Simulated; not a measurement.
# C50 slab, KC50 slab: single point and relaxing the atoms

Aim: for C50 slab, KC50 slab, 7 runs in a chain (single point and relaxing the atoms).

Method: DFT PBE+D3(BJ), scalar-relativistic, plane waves, PAW, and further levels as typed in the inputs.

## 1. The structure to begin with

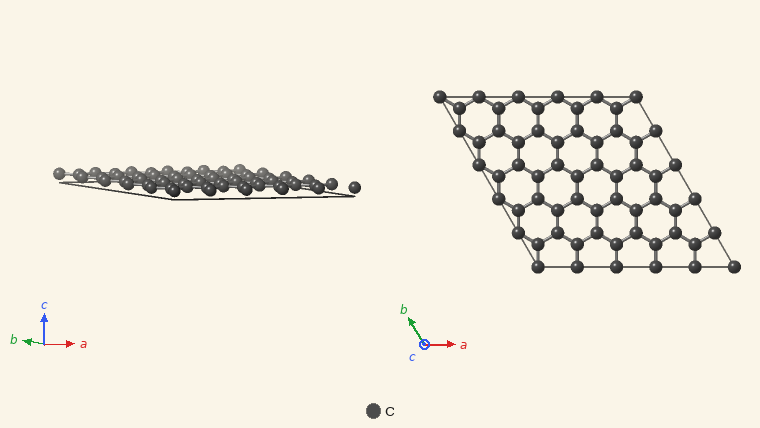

Start, viewed from the side (left, normal up) and from above (right); carbon dark grey. Atoms on the faces are drawn again on the opposite ones.

Coordinates:

```xyz
50
Lattice="12.3000 0.0000 0.0000 -6.1500 10.6521 0.0000 0.0000 0.0000 20.0000" Properties=species:S:1:pos:R:3 pbc="T T T"
C     0.0000    0.0000   10.0000
C     0.0000    1.4203   10.0000
C    -1.2300    2.1304   10.0000
C    -1.2300    3.5507   10.0000
C    -2.4600    4.2608   10.0000
C    -2.4600    5.6811   10.0000
C    -3.6900    6.3913   10.0000
C    -3.6900    7.8115   10.0000
C    -4.9200    8.5217   10.0000
C    -4.9200    9.9420   10.0000
C     2.4600    0.0000   10.0000
C     2.4600    1.4203   10.0000
C     1.2300    2.1304   10.0000
C     1.2300    3.5507   10.0000
C     0.0000    4.2608   10.0000
C     0.0000    5.6811   10.0000
C    -1.2300    6.3913   10.0000
C    -1.2300    7.8115   10.0000
C    -2.4600    8.5217   10.0000
C    -2.4600    9.9420   10.0000
C     4.9200    0.0000   10.0000
C     4.9200    1.4203   10.0000
C     3.6900    2.1304   10.0000
C     3.6900    3.5507   10.0000
C     2.4600    4.2608   10.0000
C     2.4600    5.6811   10.0000
C     1.2300    6.3913   10.0000
C     1.2300    7.8115   10.0000
C     0.0000    8.5217   10.0000
C     0.0000    9.9420   10.0000
C     7.3800    0.0000   10.0000
C     7.3800    1.4203   10.0000
C     6.1500    2.1304   10.0000
C     6.1500    3.5507   10.0000
C     4.9200    4.2608   10.0000
C     4.9200    5.6811   10.0000
C     3.6900    6.3913   10.0000
C     3.6900    7.8115   10.0000
C     2.4600    8.5217   10.0000
C     2.4600    9.9420   10.0000
C     9.8400    0.0000   10.0000
C     9.8400    1.4203   10.0000
C     8.6100    2.1304   10.0000
C     8.6100    3.5507   10.0000
C     7.3800    4.2608   10.0000
C     7.3800    5.6811   10.0000
C     6.1500    6.3913   10.0000
C     6.1500    7.8115   10.0000
C     4.9200    8.5217   10.0000
C     4.9200    9.9420   10.0000
```

## 2. Single point: C50 slab, no spin

The cell repeats along c, and a dipole correction in the vacuum removes the field between the copies.

input.yaml

```yaml
crystal:
  lattice:
    - [12.3, 0.0, 0.0]
    - [-6.15, 10.6521124665, 0.0]
    - [0.0, 0.0, 20.0]
  atoms:
    - { symbol: C, position: [0.0, 0.0, 0.5] }
    - { symbol: C, position: [0.0666666667, 0.1333333333, 0.5] }
    - { symbol: C, position: [0.0, 0.2, 0.5] }
    - { symbol: C, position: [0.0666666667, 0.3333333333, 0.5] }
    - { symbol: C, position: [0.0, 0.4, 0.5] }
    - { symbol: C, position: [0.0666666667, 0.5333333333, 0.5] }
    - { symbol: C, position: [0.0, 0.6, 0.5] }
    - { symbol: C, position: [0.0666666667, 0.7333333333, 0.5] }
    - { symbol: C, position: [0.0, 0.8, 0.5] }
    - { symbol: C, position: [0.0666666667, 0.9333333333, 0.5] }
    - { symbol: C, position: [0.2, 0.0, 0.5] }
    - { symbol: C, position: [0.2666666667, 0.1333333333, 0.5] }
    - { symbol: C, position: [0.2, 0.2, 0.5] }
    - { symbol: C, position: [0.2666666667, 0.3333333333, 0.5] }
    - { symbol: C, position: [0.2, 0.4, 0.5] }
    - { symbol: C, position: [0.2666666667, 0.5333333333, 0.5] }
    - { symbol: C, position: [0.2, 0.6, 0.5] }
    - { symbol: C, position: [0.2666666667, 0.7333333333, 0.5] }
    - { symbol: C, position: [0.2, 0.8, 0.5] }
    - { symbol: C, position: [0.2666666667, 0.9333333333, 0.5] }
    - { symbol: C, position: [0.4, 0.0, 0.5] }
    - { symbol: C, position: [0.4666666667, 0.1333333333, 0.5] }
    - { symbol: C, position: [0.4, 0.2, 0.5] }
    - { symbol: C, position: [0.4666666667, 0.3333333333, 0.5] }
    - { symbol: C, position: [0.4, 0.4, 0.5] }
    - { symbol: C, position: [0.4666666667, 0.5333333333, 0.5] }
    - { symbol: C, position: [0.4, 0.6, 0.5] }
    - { symbol: C, position: [0.4666666667, 0.7333333333, 0.5] }
    - { symbol: C, position: [0.4, 0.8, 0.5] }
    - { symbol: C, position: [0.4666666667, 0.9333333333, 0.5] }
    - { symbol: C, position: [0.6, 0.0, 0.5] }
    - { symbol: C, position: [0.6666666667, 0.1333333333, 0.5] }
    - { symbol: C, position: [0.6, 0.2, 0.5] }
    - { symbol: C, position: [0.6666666667, 0.3333333333, 0.5] }
    - { symbol: C, position: [0.6, 0.4, 0.5] }
    - { symbol: C, position: [0.6666666667, 0.5333333333, 0.5] }
    - { symbol: C, position: [0.6, 0.6, 0.5] }
    - { symbol: C, position: [0.6666666667, 0.7333333333, 0.5] }
    - { symbol: C, position: [0.6, 0.8, 0.5] }
    - { symbol: C, position: [0.6666666667, 0.9333333333, 0.5] }
    - { symbol: C, position: [0.8, 0.0, 0.5] }
    - { symbol: C, position: [0.8666666667, 0.1333333333, 0.5] }
    - { symbol: C, position: [0.8, 0.2, 0.5] }
    - { symbol: C, position: [0.8666666667, 0.3333333333, 0.5] }
    - { symbol: C, position: [0.8, 0.4, 0.5] }
    - { symbol: C, position: [0.8666666667, 0.5333333333, 0.5] }
    - { symbol: C, position: [0.8, 0.6, 0.5] }
    - { symbol: C, position: [0.8666666667, 0.7333333333, 0.5] }
    - { symbol: C, position: [0.8, 0.8, 0.5] }
    - { symbol: C, position: [0.8666666667, 0.9333333333, 0.5] }
scf:
  occupations: { method: gaussian, width: 0.05 }
output:
  forces: true
hamiltonian:
  xc: pbe
  dispersion: d3bj
kpoints:
  mp_grid: { grid: [3, 3, 1] }
efield:
  axis: 3
  dipole_correction: true
```

Launch:

```sh
dft run input.yaml --threads 8 --pin off --max-ram 14336MiB --backend cpu --events-out ev --progress --plain --runs-dir out
```

Output, cut to the lines that bear on the results:

```text
Warning: RAYON_NUM_THREADS=8 ignored (pool sized by the plan → 8); use --threads N
[...]
Pseudopotentials: kind: paw
Pseudopotential: C, paw, valence charge 4, recommended cutoff 420 eV (normal), C.paw
Functional definition: PBE
[...]
Crystal: 50 atoms, lattice volume = 2620.420 Å³
Basis set: ecut = 420 eV, 51241 PW (Γ), exchange–correlation on 180×180×270 points (8 copies of the dense FFT grid, shifted against one another)
Bands: 150, of which v1, the nominal top of the filled ones, is band 100 counted from 1 (99 counted from 0)
Symmetry: 300 space group operations
k-points: 3 of 9
[...]
SCF iter   1: F=—  HF=-12551.466199 eV  |F-HF|=—  |Δ(HF+E_count)|=         —  Δρ=1.69e-3  dr2=6.59e-2  ethr=1.77e-3  p=0.000 e·Å  D=7.76e-14 V/Å  ΔV_dip=-0.00 eV  dr2_dipole=4.41e-11  V_vac-E_F(+/−)=4.32/4.32 eV  ⟨swp⟩=13.7  Hψ=3067  notcnv=0  defer=88
[...]
SCF iter   6: F=-12551.465605 eV  HF=-12551.465605 eV  |F-HF|=9.27e-9  |Δ(HF+E_count)|=   7.98e-7  Δρ=1.13e-7  dr2=1.27e-10  ethr=5.83e-12  p=-0.000 e·Å  D=-2.37e-9 V/Å  ΔV_dip=0.00 eV  dr2_dipole=1.95e-15  V_vac-E_F(+/−)=4.22/4.22 eV  ⟨swp⟩=2.0  Hψ=1450  notcnv=0
[...]
SCF converged after 6 iterations
Free energy (F): -12551.465605 eV
[...]
E sigma→0 (E₀):  -12551.459337 eV
Entropy (-TS):   -0.012538 eV (-0.251 meV/atom)
Fermi energy:    -2.329850 eV
Dipole field:    D = 0.000000 V/Å  (p = 0.000000 e·Å, saw-weighted, corrected)
Work function:   Φ+ = 4.2235 eV   Φ− = 4.2237 eV
Levels:          The Fermi level and band energies are counted from a zero that moves with the ramp; work functions are not
[...]
--- Forces (eV/Å), atoms counted from 1 ---
  atom   1  C     -0.00000000     0.00000000    -0.00000008
  atom   2  C      0.00000000    -0.00000000    -0.00000008
  atom   3  C      0.00000000    -0.00000000    -0.00000008
  atom   4  C      0.00000000    -0.00000000    -0.00000008
  atom   5  C     -0.00000000    -0.00000000    -0.00000008
  atom   6  C      0.00000000    -0.00000000    -0.00000008
  atom   7  C     -0.00000000    -0.00000000    -0.00000008
  atom   8  C      0.00000000    -0.00000000    -0.00000008
[...]
```

It took 7.5 s on 8 threads of Intel Xeon 6975P-C (Granite Rapids), shared host; peak memory 4.9 GiB.

## 3. Relaxing the atoms: KC50 slab

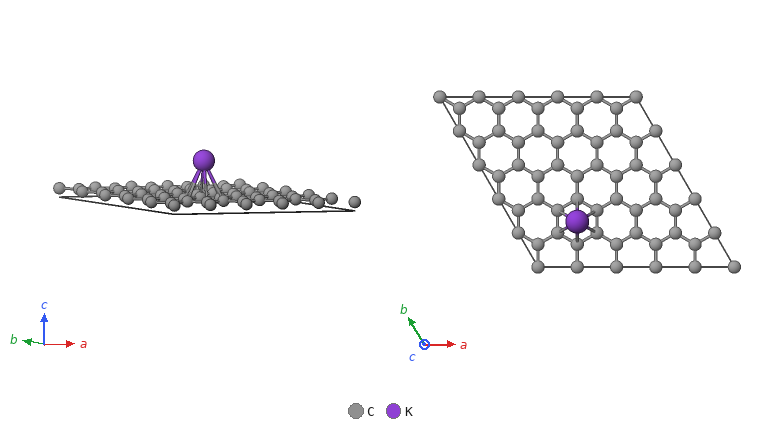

The structure of this step (carbon grey, potassium purple).

Changes to input.yaml since step 2:

```diff
@@ -56,2 +56,3 @@
     - { symbol: C, position: [0.8666666667, 0.9333333333, 0.5] }
+    - { symbol: K, position: [0.3333333333, 0.2666666667, 0.6325] }
 scf:
@@ -68 +69,6 @@
   dipole_correction: true
+relax:
+  f_tol: 0.005
+  max_steps: 80
+  constraints: [{ sites: [0] }, { site: 50, fix: xy }]
+  escape_saddle: false
```

Launch:

```sh
dft run input.yaml --threads 8 --pin off --max-ram 14336MiB --backend cpu --events-out ev --progress --plain --runs-dir out
```

Output, cut to the lines that bear on the results:

```text
[...]
relax step   5: F+E_penalty+E_count = -14089.41607958 eV  Δ(F+E_penalty+E_count) = -1.854e-4 eV  max|allowed force component| = 1.649e-3 eV/Å  Δτ_max = 0.0078 Å  (8 SCF iters, accepted)
SCF converged after 8 iterations
Free energy (F): -14089.416080 eV
[...]
E sigma→0 (E₀):  -14089.402694 eV
Entropy (-TS):   -0.026771 eV (-0.525 meV/atom)
Fermi energy:    -0.426828 eV
Dipole field:    D = 0.095048 V/Å  (p = 1.376421 e·Å, saw-weighted, corrected)
Work function:   Φ+ = 1.4008 eV   Φ− = 3.3016 eV
Levels:          The Fermi level and band energies are counted from a zero that moves with the ramp; work functions are not
[...]
--- Forces (eV/Å), atoms counted from 1 ---
  atom   1  C     -0.00093890    -0.00205117    -0.00118363
  atom   2  C     -0.00034476    -0.00021624     0.00052642
  atom   3  C     -0.00044065     0.00017509    -0.00000186
[...]
    - { symbol: C, position: [0.8001586640481918, 0.00018268536969742052, 0.5010112188079464] }
    - { symbol: C, position: [0.8667517724430536, 0.13348815203185754, 0.5008218288069636] }
    - { symbol: C, position: [0.8002336583625295, 0.20023693083279187, 0.5009895185476801] }
    - { symbol: C, position: [0.8668783467457655, 0.3335266936795659, 0.5009890951819019] }
    - { symbol: C, position: [0.8003604038858743, 0.40027540607979195, 0.500825146762685] }
    - { symbol: C, position: [0.8669545124234805, 0.5335809064133455, 0.5010114385227604] }
    - { symbol: C, position: [0.8003606379857615, 0.6002924886577271, 0.5008280543160797] }
    - { symbol: C, position: [0.8668786595024844, 0.733559106414934, 0.5009935583368135] }
    - { symbol: C, position: [0.8002347160793318, 0.8002051035223288, 0.5009953438269239] }
    - { symbol: C, position: [0.8667539259237307, 0.9334725871567808, 0.5008272691441141] }
    - { symbol: K, position: [0.33333333333333326, 0.2666666666509804, 0.6263133691844758] }
```

Wall time 66 s (8 threads of Intel Xeon 6975P-C (Granite Rapids), shared host); peak memory 8.1 GiB.

Over 5 steps the energy fell by 0.015 eV, and no atom moved more than 0.12 Å.

Atoms 1 (counted from 1; the input counts from 0) are held at their places.

## 4. Single point: PBE

It takes the final geometry of step 3.

input.yaml

```yaml
crystal:
  lattice:
    - [12.3, 0.0, 0.0]
    - [-6.15, 10.6521124665, 0.0]
    - [0.0, 0.0, 20.0]
  atoms:
    - { symbol: C, position: [0.0, 0.0, 0.5] }
    - { symbol: C, position: [0.0664719063, 0.1333412076, 0.4991545444] }
    - { symbol: C, position: [-4.0121e-06, 0.2002084505, 0.4999927199] }
    - { symbol: C, position: [0.0666703723, 0.3335567313, 0.4999919577] }
    - { symbol: C, position: [0.0001453764, 0.4002759385, 0.5008196897] }
    - { symbol: C, position: [0.0668570063, 0.5335810845, 0.5010068964] }
    - { symbol: C, position: [0.0002226954, 0.6002150377, 0.501195762] }
    - { symbol: C, position: [0.0668570219, 0.7334833837, 0.5010059861] }
    - { symbol: C, position: [0.0001456549, 0.8000774412, 0.5008216921] }
    - { symbol: C, position: [0.0666710421, 0.9333220735, 0.4999937469] }
    - { symbol: C, position: [0.2000138814, -0.0002044148, 0.4991502069] }
    - { symbol: C, position: [0.2666825937, 0.1331338824, 0.4974080149] }
    - { symbol: C, position: [0.1998096629, 0.2000088275, 0.4974085045] }
    - { symbol: C, position: [0.2666832685, 0.3337561834, 0.497418751] }
    - { symbol: C, position: [0.2000137813, 0.4004247529, 0.499158261] }
    - { symbol: C, position: [0.2668825088, 0.5337676713, 0.499998063] }
    - { symbol: C, position: [0.200162601, 0.600292318, 0.5008214037] }
    - { symbol: C, position: [0.2669115341, 0.7335588514, 0.5009873695] }
    - { symbol: C, position: [0.2001625563, 0.8000767715, 0.5008175519] }
    - { symbol: C, position: [0.2668824496, 0.9333209079, 0.4999888891] }
    - { symbol: C, position: [0.4002310242, -4.5764e-06, 0.4999909278] }
    - { symbol: C, position: [0.467099094, 0.1333386974, 0.4991584082] }
    - { symbol: C, position: [0.4004304068, 0.2000079188, 0.4974191001] }
    - { symbol: C, position: [0.467303747, 0.3337553103, 0.4974310478] }
    - { symbol: C, position: [0.4004306077, 0.4006294256, 0.4974307362] }
    - { symbol: C, position: [0.4670992194, 0.5339666291, 0.4991704622] }
    - { symbol: C, position: [0.400230815, 0.6004414124, 0.5000017901] }
    - { symbol: C, position: [0.4669503316, 0.7336858611, 0.5008254598] }
    - { symbol: C, position: [0.4002014752, 0.8002036958, 0.5009885315] }
    - { symbol: C, position: [0.4669504735, 0.9334705827, 0.500819676] }
    - { symbol: C, position: [0.6002558747, 0.0001823113, 0.5010084626] }
    - { symbol: C, position: [0.6669669552, 0.1334877816, 0.5008229] }
    - { symbol: C, position: [0.6004421719, 0.2002075436, 0.4999987635] }
    - { symbol: C, position: [0.6671158291, 0.3335557139, 0.5000021126] }
    - { symbol: C, position: [0.6006410123, 0.4004240636, 0.4991706123] }
    - { symbol: C, position: [0.6671157296, 0.5337670939, 0.5000065796] }
    - { symbol: C, position: [0.6004423199, 0.6004415134, 0.5000067212] }
    - { symbol: C, position: [0.666967775, 0.7336865143, 0.5008293239] }
    - { symbol: C, position: [0.6002559707, 0.8002801205, 0.5010131741] }
    - { symbol: C, position: [0.6668900298, 0.9335481799, 0.5011986891] }
    - { symbol: C, position: [0.800158664, 0.0001826854, 0.5010112188] }
    - { symbol: C, position: [0.8667517724, 0.133488152, 0.5008218288] }
    - { symbol: C, position: [0.8002336584, 0.2002369308, 0.5009895185] }
    - { symbol: C, position: [0.8668783467, 0.3335266937, 0.5009890952] }
    - { symbol: C, position: [0.8003604039, 0.4002754061, 0.5008251468] }
    - { symbol: C, position: [0.8669545124, 0.5335809064, 0.5010114385] }
    - { symbol: C, position: [0.800360638, 0.6002924887, 0.5008280543] }
    - { symbol: C, position: [0.8668786595, 0.7335591064, 0.5009935583] }
    - { symbol: C, position: [0.8002347161, 0.8002051035, 0.5009953438] }
    - { symbol: C, position: [0.8667539259, 0.9334725872, 0.5008272691] }
    - { symbol: K, position: [0.3333333333, 0.2666666667, 0.6263133692] }
scf:
  occupations: { method: gaussian, width: 0.05 }
output:
  forces: true
hamiltonian:
  xc: pbe
kpoints:
  mp_grid: { grid: [3, 3, 1] }
efield:
  axis: 3
  dipole_correction: true
```

Launch:

```sh
dft run input.yaml --threads 8 --pin off --max-ram 14336MiB --backend cpu --events-out ev --progress --plain --runs-dir out
```

Output, cut to the lines that bear on the results:

```text
[...]
SCF converged after 10 iterations
Free energy (F): -14084.912855 eV
[...]
E sigma→0 (E₀):  -14084.899470 eV
Entropy (-TS):   -0.026770 eV (-0.525 meV/atom)
Fermi energy:    -0.435187 eV
Dipole field:    D = 0.095049 V/Å  (p = 1.376431 e·Å, saw-weighted, corrected)
Work function:   Φ+ = 1.4007 eV   Φ− = 3.3016 eV
Levels:          The Fermi level and band energies are counted from a zero that moves with the ramp; work functions are not
[...]
--- Forces (eV/Å), atoms counted from 1 ---
  atom   1  C     -0.00248878    -0.00988490    -0.00266804
  atom   2  C     -0.00177941    -0.00107535     0.01250400
  atom   3  C     -0.00899832     0.00278661    -0.00211747
  atom   4  C     -0.00902571    -0.00273258    -0.00212193
  atom   5  C      0.00496725    -0.00012061    -0.00071994
  atom   6  C      0.00160108    -0.00089993    -0.00024138
  atom   7  C     -0.00000345     0.00001457     0.00021796
  atom   8  C      0.00000700     0.00187689    -0.00020869
[...]
```

Run time: 15 s. Hardware: 8 threads of Intel Xeon 6975P-C (Granite Rapids), shared host; peak memory 6.6 GiB.

## 5. Single point: LDA

It takes the final geometry of step 3.

Changes to input.yaml since step 4:

```diff
@@ -62,3 +62,3 @@
 hamiltonian:
-  xc: pbe
+  xc: lda
 kpoints:
```

Launch:

```sh
dft run input.yaml --threads 8 --pin off --max-ram 14336MiB --backend cpu --events-out ev --progress --plain --runs-dir out
```

Output, cut to the lines that bear on the results:

```text
[...]
SCF converged after 10 iterations
Free energy (F): -13644.427391 eV
[...]
E sigma→0 (E₀):  -13644.414022 eV
Entropy (-TS):   -0.026739 eV (-0.524 meV/atom)
Fermi energy:    -0.744471 eV
Dipole field:    D = 0.094596 V/Å  (p = 1.369884 e·Å, saw-weighted, corrected)
Work function:   Φ+ = 1.7237 eV   Φ− = 3.6157 eV
Levels:          The Fermi level and band energies are counted from a zero that moves with the ramp; work functions are not
[...]
--- Forces (eV/Å), atoms counted from 1 ---
  atom   1  C     -0.00388853    -0.00999890    -0.00252401
  atom   2  C     -0.00058757    -0.00040735     0.01714034
  atom   3  C     -0.00982196     0.00165375    -0.00191860
  atom   4  C     -0.00983834    -0.00158703    -0.00189695
  atom   5  C      0.00591314    -0.00123556    -0.00415113
  atom   6  C      0.00082116    -0.00042670    -0.00225075
  atom   7  C     -0.00000314     0.00003395    -0.00437999
  atom   8  C      0.00001860     0.00094149    -0.00222048
[...]
```

It took 15 s on 8 threads of Intel Xeon 6975P-C (Granite Rapids), shared host; peak memory 6.3 GiB.

## 6. Single point: r2SCAN+rVV10

It takes the final geometry of step 3.

Changes to input.yaml since step 5:

```diff
@@ -62,3 +62,4 @@
 hamiltonian:
-  xc: lda
+  xc: r2scan
+  dispersion: rvv10
 kpoints:
```

Launch:

```sh
dft run input.yaml --threads 8 --pin off --max-ram 14336MiB --backend cpu --events-out ev --progress --plain --runs-dir out
```

Output, cut to the lines that bear on the results:

```text
Warning: the atoms were moved onto the symmetric positions of the space group found under crystal.symmetry.tolerance 1.0e-5 (fractional; no operation is sought that the atoms, as they stand in a round, miss by more than twice it, and no atom is moved by as much as it), and the run uses [...]
Warning: RAYON_NUM_THREADS=8 ignored (pool sized by the plan → 8); use --threads N
[...]
[... 1 set-up line as earlier in the session ...]
Pseudopotential: C, paw, valence charge 4, recommended cutoff 500 eV (meta_gga), C.paw
Pseudopotential: K, paw, valence charge 9, recommended cutoff 500 eV (meta_gga), K.paw
Functional definition: r2SCAN+rVV10
[...]
Crystal: 51 atoms, lattice volume = 2620.420 Å³
Basis set: ecut = 500 eV, 66541 PW (Γ), exchange–correlation on 432×432×720 points (64 copies of the dense FFT grid, shifted against one another)
Bands: 156, of which v1, the nominal top of the filled ones, is band 105 counted from 1 (104 counted from 0)
Symmetry: 2 space group operations
Space group: Cm (ITA 8), of the structure as read, at distance tolerance 1.4e-4 Å
[...]
SCF iter  10: F=-14113.945065 eV  HF=-14113.945065 eV  |F-HF|=4.50e-9  |Δ(HF+E_count)|=   1.17e-7  Δρ=1.46e-6  dr2=9.43e-8  dr2_τ=2.31e-9  ethr=4.78e-11  p=1.396 e·Å  D=9.64e-2 V/Å  ΔV_dip=-1.93 eV  dr2_dipole=1.64e-10  V_vac-E_F(+/−)=1.36/3.29 eV  ⟨swp⟩=4.8  Hψ=1905  notcnv=0
[...]
SCF converged after 10 iterations
Free energy (F): -14113.945065 eV
[...]
E sigma→0 (E₀):  -14113.931746 eV
Entropy (-TS):   -0.026636 eV (-0.522 meV/atom)
Fermi energy:    -0.403750 eV
Dipole field:    D = 0.096413 V/Å  (p = 1.396189 e·Å, saw-weighted, corrected)
Work function:   Φ+ = 1.3629 eV   Φ− = 3.2912 eV
Levels:          The Fermi level and band energies are counted from a zero that moves with the ramp; work functions are not
[...]
--- Forces (eV/Å), atoms counted from 1 ---
  atom   1  C      0.00067292    -0.01544209    -0.00146284
  atom   2  C      0.01158294     0.00664755     0.01908942
  atom   3  C     -0.01218470     0.00829575    -0.00086224
  atom   4  C     -0.01220119    -0.00824358    -0.00085292
  atom   5  C      0.00327524    -0.00085039    -0.00140640
  atom   6  C      0.00084205    -0.00047165    -0.00168374
  atom   7  C     -0.00000723     0.00001339    -0.00120846
  atom   8  C      0.00003393     0.00100114    -0.00165453
[...]
```

Wall time 96 s (8 threads of Intel Xeon 6975P-C (Granite Rapids), shared host); peak memory 11 GiB.

(Continued in part 2 of 2.)
